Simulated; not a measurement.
## Run report: Al, single-point calculation

- system: Al (I4/mmm, 1 atom in the cell)
- method: DFT PBEsol, scalar-relativistic, plane waves, PAW, no spin polarisation

The structure was made by swapping elements on the sites of another compound; it need not be a known phase. It belongs to a series of runs on one base structure; here: indium (bct) type (I4/mmm, No. 139). Figures and captions count atoms from 1; the log counts them from 0 in places.

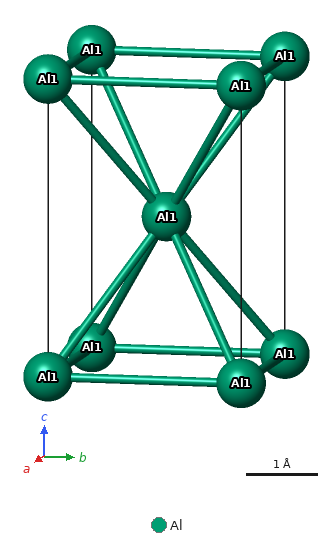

**Figure 1.** The structure (ball-and-stick view of the cell 2 times as large as that of the calculation, set on its symmetry axes, seen slightly off an axis; atoms are numbered from 1 in the order of the input). Near neighbours in the crystal (not all of them lie inside the picture): Al has 12 Al at 2.82 to 2.93 Å.

### Input
```yaml
crystal:
  lattice:
    - [-1.4122003936, 1.4122003936, 2.1484568852]
    - [1.4122003936, -1.4122003936, 2.1484568852]
    - [1.4122003936, 1.4122003936, -2.1484568852]
  atoms:
    - { symbol: Al, position: [0.0, 0.0, 0.0] }
basis:
  ecutwfc: 420
kpoints:
  mp_grid: { grid: [8, 8, 8] }
hamiltonian:
  xc: pbesol
scf:
  occupations: { method: gaussian, width: 0.1 }
  lower_state_search: "off"
output:
  forces: true
  stress: true
  eigenvalues: true
```

Run on 1 thread of an Arm (aarch64) CPU, shared host.

### Log
```
Engine: dft, aarch64-unknown-linux-gnu
Pseudopotentials: kind: paw
Pseudopotential: Al, paw, valence charge 3, recommended cutoff 420 eV (normal), Al.paw
Functional definition: PBEsol
  exchange = pbesol_x
  correlation = pbesol_c
Crystal: 1 atoms, lattice volume = 17.139 Å³
Basis set: ecut = 420 eV, 339 PW (Γ), exchange–correlation on 40×40×40 points (8 copies of the dense FFT grid, shifted against one another)
Bands: 6, of which v1, the nominal top of the filled ones, is band 2 counted from 1 (1 counted from 0)
Symmetry: 16 space group operations
Space group: I4/mmm (ITA 139), of the structure as read, at distance tolerance 2.6e-5 Å
k-points: 59 of 512
Non-local potential: Al, projectors of the file, l = 0: 2, l = 1: 2, l = 2: 1
PAW form: soft (Blöchl's): semilocal exchange-correlation on the pseudo side does not see the compensation charge
PAW frozen core: Al, regenerated for the run's functional, and the local potential with it (the file was generated under x = pbe(κ = 0.804, μ = 0.2195149727645171), c = pbe(β = 0.06672455060314922))
PAW one-centre angular grid: Al, 110 points (default); XC on 64 Gauss nodes
Initial density: superposition of atomic densities (neutral atoms: chi_scale 0, normalization atom), corrected by the library's trained network
Initial wavefunctions: pseudopotential atomic-orbital guess
Functional: x = pbesol(κ = 0.804, μ = 0.12345679012345678), c = pbesol(β = 0.046)
SCF iter   1: F=—  HF=-524.519915 eV  |F-HF|=—  |Δ(HF+E_count)|=         —  Δρ=1.18e-3  dr2=2.09e-4  ethr=1.77e-3  ⟨swp⟩=4.8  Hψ=3065  notcnv=0
preconditioner: auto → none  [metal: Δε(μ)=0.100 eV  Ē_g=12.861 eV  σ=0.100 eV  W_gap=0.44  n_scr=0 (ndim 8)  ℏωp=15.5 eV  f_vac=0.000  D(μ)=0.38/eV (n_scr^D=0)]
SCF iter   2: F=—  HF=-524.519899 eV  |F-HF|=—  |Δ(HF+E_count)|=   1.53e-5  Δρ=5.37e-4  dr2=4.10e-5  ethr=6.98e-6  ⟨swp⟩=1.3  Hψ=851  notcnv=0
SCF iter   3: F=—  HF=-524.519910 eV  |F-HF|=—  |Δ(HF+E_count)|=   1.03e-5  Δρ=1.96e-5  dr2=2.86e-8  ethr=1.37e-6  ⟨swp⟩=1.0  Hψ=326  notcnv=0
iter 4 did not close the SCF: its close was put off for the readings that it lacked (scf_convergence_deferred on its scf_iter line)
SCF iter   4: F=-524.519910 eV  HF=-524.519910 eV  |F-HF|=1.38e-9  |Δ(HF+E_count)|=   6.05e-8  Δρ=4.03e-6  dr2=1.28e-9  ethr=9.52e-10  ⟨swp⟩=2.0  Hψ=412  notcnv=0
iter 5 did not close the SCF: its close was put off for the readings that it lacked (scf_convergence_deferred on its scf_iter line)
SCF iter   5: F=-524.519910 eV  HF=-524.519910 eV  |F-HF|=8.64e-12  |Δ(HF+E_count)|=   1.40e-9  Δρ=3.05e-7  dr2=1.92e-11  ethr=4.28e-11  ⟨swp⟩=1.4  Hψ=351  notcnv=0
SCF iter   6: F=-524.519910 eV  HF=-524.519910 eV  |F-HF|=0.00e0  |Δ(HF+E_count)|=  8.19e-12  Δρ=4.38e-8  dr2=2.64e-13  ethr=1.00e-12  ⟨swp⟩=2.1  Hψ=1200  notcnv=0
SCF 1 converged in 6 iterations: F = -524.519910 eV  dr2 = 2.64e-13
  greatest PAW one-centre occupation: 0.448 electrons in one spin orbital (limit 2), on the Al atom at site 0 (counted from 0), in its partial waves of l = 0
SCF converged after 6 iterations
Free energy (F): -524.519910 eV
Harris-Foulkes:  -524.519910 eV  (|F-HF|=0.00e0)
Internal energy: -524.517989 eV  (E = F + TS)
E sigma→0 (E₀):  -524.518950 eV
Entropy (-TS):   -0.001920 eV (-1.920 meV/atom)
Fermi energy:    7.383369 eV
--- Per-component energies (eV) ---
  E_band       = 9.547001
  E_kinetic    = 22.272491
  E_local      = 9.172448  (includes V_loc(G=0)·N_el)
  E_nonlocal   = 10.281690
  E_hartree    = 0.096815
  E_xc         = -39.137737
  E_vxc        = -28.819421  (∫ρ·V_xc dr)
  E_paw        = -454.641566  (= ΣΔE_a)
  E_vpaw       = -3.553836  (= ΣTr[D̂ρ^β])
  E_aug_tail   = -0.000002  (compensation charges beyond the density's cutoff)
  E_ewald      = -72.581268
  E_core_change = 0.019139  (= ΣΔE_core)
  E_smearing   = -0.001920  (= −TS)
  E_closure    = 0.000000  (closes the sum)
  Σ components = -524.519910   (vs F -524.519910, Δ=0.00e0)
--- Forces (eV/Å), atoms counted from 1 ---
  atom   1  Al    -0.00000000     0.00000000    -0.00000000
  max |Σ_I F_I| component: 2.47e-32 eV/Å
--- Stress (GPa, compression-positive) ---
       -3.147565       0.000000       0.000000
        0.000000      -3.147565      -0.000000
        0.000000       0.000000      -6.124436
  P = ⅓ Tr σ = -4.1399 GPa (-41.399 kbar)
--- Band table (eV; the first three rows and the last of 59) ---
  k-point 0: bands = ["-3.3671", "19.3341", "20.1371", "20.1371", "21.0491", "21.0491"]
  k-point 1: bands = ["-2.7888", "16.6488", "17.2469", "17.5447", "19.7930", "22.6917"]
  k-point 2: bands = ["-1.0680", "14.2181", "14.7795", "14.7898", "16.4232", "17.7568"]
  k-point 58: bands = ["4.0503", "4.9194", "13.2701", "13.7974", "13.7974", "17.0971"]
```

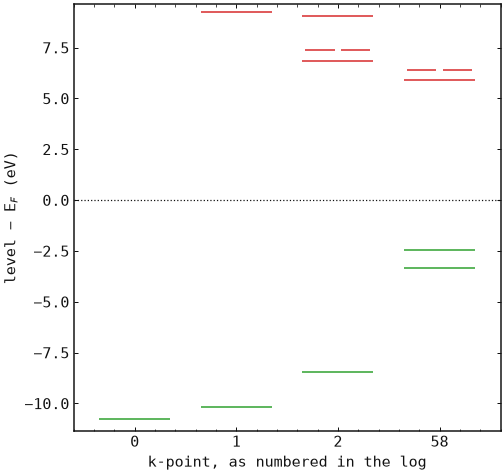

**Figure 2.** Kohn–Sham levels near the Fermi level (dotted) at the few k-points that the log prints; levels within 0.02 eV of each other stand side by side. The system is metallic on the full mesh.

### Key numbers

| quantity | value |
| --- | --- |
| outcome | converged |
| space group (tolerance 0.01 Å) | I4/mmm (139) |
| electrons treated | 3 |
| free energy | −524.5199 eV |
| Fermi energy | 7.383 eV |
| gap on the k-point mesh | none (metallic) |
| pressure | −4.14 GPa |
| largest force (length of the vector) | under 0.001 eV/Å |
| wall time | 0.53 s |
| peak memory | 0.24 GiB |
